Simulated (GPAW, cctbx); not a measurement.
# What bonds do to a routine refinement of GaNi

GaNi, cubic, space group Pm3̄m (No. 221), with a = 2.927 Å. X-ray intensities were simulated from a density by PBE in GPAW (a 450 eV cutoff and 8 × 8 × 8 k-points), with known thermal motion and noise (60,000 counts for the strongest reflection, and 1 % on top), and then refined in cctbx with spherical atoms, as is usual. The goodness of fit tells how far the misfit exceeds the noise, for three ranges of the data; d is the spacing of the reflecting planes.

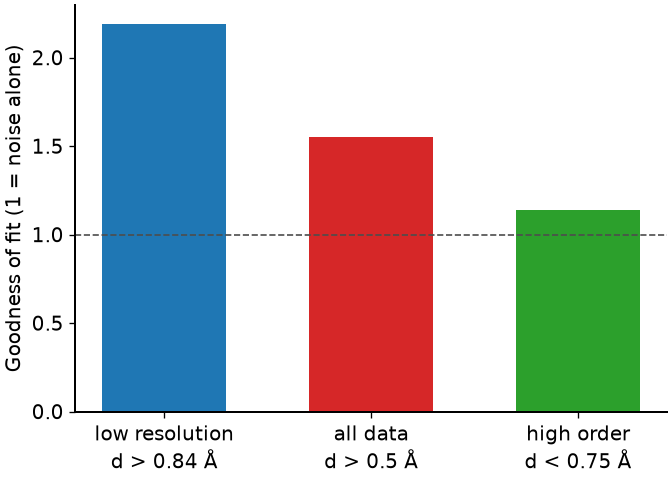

With the low-resolution data alone the goodness of fit is 2.2, with the high-order data 1.1. Electrons moved by bonding scatter mostly to low angles, and spherical atoms can't follow them there. In all three fits the displacement parameters stay within 5 % or three standard uncertainties of the true ones.

| data | unique reflections | goodness of fit | R1 (%) |
| --- | --- | --- | --- |
| low resolution | 12 | 2.19 | 0.22 |
| all data | 38 | 1.55 | 0.29 |
| high order | 24 | 1.14 | 0.31 |

Whether GaNi takes this structure at room conditions isn't tested here.

What the underlying runs cost (GaNi), on shared hosts:

| program | run | level | atoms | k-mesh | cutoff | hardware | runs | wall time |
| --- | --- | --- | --- | --- | --- | --- | --- | --- |
| GPAW | SCF and density | PBE, spin-polarised | 2 | 8×8×8 | 450 eV | 4 MPI ranks of Arm Neoverse N1 | 1 | 12 s |
| cctbx | simulated reflections | – | – | – | – | 1 thread of Arm Neoverse N1 | 1 | 0.41 s |
| cctbx | refinement | – | – | – | – | 1 thread of Arm Neoverse N1 | 3 | 0.55 to 0.59 s each |

Each time is that of one step. Some steps read the files of earlier runs, which need not all be listed here.
